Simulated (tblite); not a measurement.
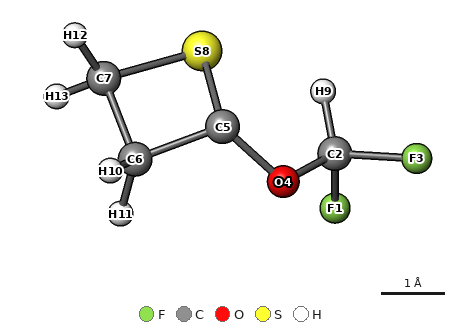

C4H5F2OS (multiplicity 2), before the relaxation. Style: ball-and-stick. Shown at a tilt.

All numbers below come from GFN2-xTB geometry optimisation, gas phase in tblite 0.8.0.

```xyz
13

F     2.3271   -2.0144   -0.4479
C     2.0935   -0.7609    0.1171
F     3.2098   -0.5544    0.9532
O     0.9924   -0.7809    0.9353
C     0.0131    0.1447    0.6455
C    -1.3832   -0.3770    0.5102
C    -1.6001    0.5153   -0.6954
S     0.1448    0.6798   -1.0630
H     2.0914   -0.0222   -0.6677
H    -2.0645   -0.1177    1.3717
H    -1.5025   -1.4483    0.2652
H    -2.1895    1.4266   -0.4922
H    -2.1367   -0.1112   -1.4496
```

Where does the relaxation end?

Answer. After 99 geometry steps the energy has fallen by 19.2 kcal/mol. F1 moves most after the best rigid fit: 0.76 Å. By element the largest moves are F 0.76 Å, O 0.55 Å, C 0.46 Å, H 0.42 Å, S 0.27 Å. Some distances before and after: S8–H9 2.107 → 2.646 Å, C2–S8 2.695 → 3.142 Å, F1–C2 1.395 → 1.338 Å, C2–F3 1.410 → 1.355 Å. Among the angles between lasting bonds that change: O4–C5–S8 110.4° → 124.0°, C6–C7–H13 106.0° → 115.5°, S8–C7–H12 118.8° → 110.7°. Among other motions, torsion angles change about C2–O4 by about 40°, O4–C5 by about 35°. Cost: 0.59 s on 1 thread of Arm Neoverse V1, on a shared host.

The structure at the end:

```xyz
13

F     2.9083   -2.0208    0.0418
C     2.2413   -0.8670    0.1627
F     2.8857   -0.1563    1.1199
O     0.9694   -1.1450    0.5210
C     0.0512   -0.1407    0.2931
C    -1.4150   -0.3804    0.4738
C    -1.7960    0.5989   -0.6381
S    -0.0606    0.7709   -1.2122
H     2.3219   -0.2978   -0.7846
H    -1.7869   -0.1188    1.4661
H    -1.7142   -1.4097    0.2583
H    -2.1834    1.5545   -0.2958
H    -2.4260    0.1915   -1.4235
```

The end point in the same view:

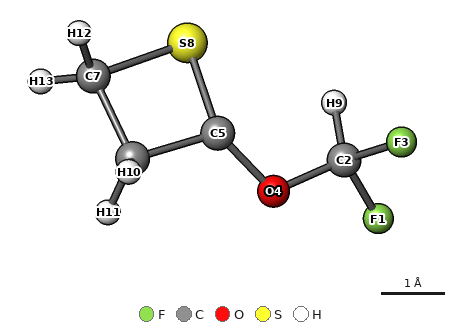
